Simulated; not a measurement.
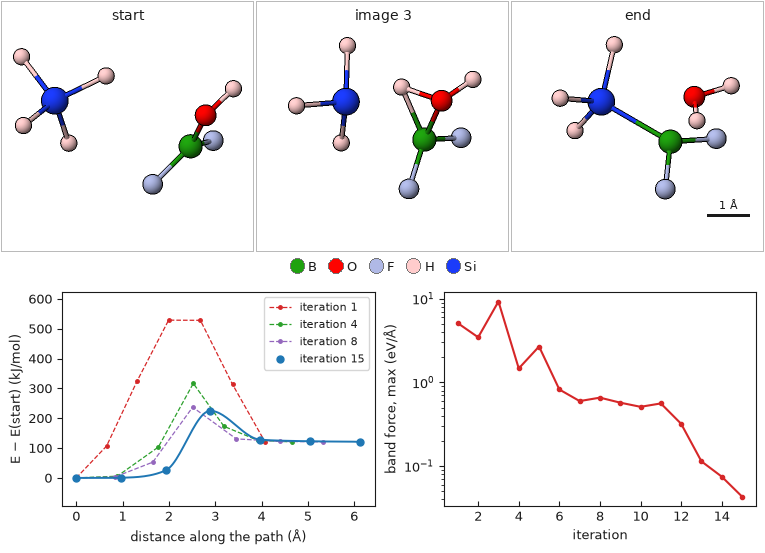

NEB run on BSiH$_{5}$OF$_{2}$, made up of BHOF2 and SiH4. Images are numbered from 0 (start) to 6 (end). The plot follows the band through its iterations. Style: ball-and-stick. Shown at a tilt.

These are results of RKS PBE0-D4/def2-SVP, not measurements. Settings: 5 movable images; climbing image.

Question: Did the band converge, and can the barrier be trusted?

Answer: The run is converged, with reservations. The band converged in 15 iterations. The largest component of the band force went from 5.1 to 0.043 eV/Å. The climbing image converged on the top of the path. The largest force component is 0.19 eV/Å at the start and 0.26 eV/Å at the end; unless such forces sit on atoms held in place, that end is no minimum, and the barrier measured from it can be far off. The first iteration put the highest image at 528.7 kJ/mol. The highest point, image 3, lies 224.9 kJ/mol above the start and 104.1 kJ/mol above the end; the end is at +120.8 kJ/mol relative to the start.

Limits of the set-up: the start holds two separate molecules, 2.8 Å apart at their closest, whose relative position is a soft coordinate.

The run took 74 s on 4 threads of Intel Xeon 6975P-C, with other jobs on the host.
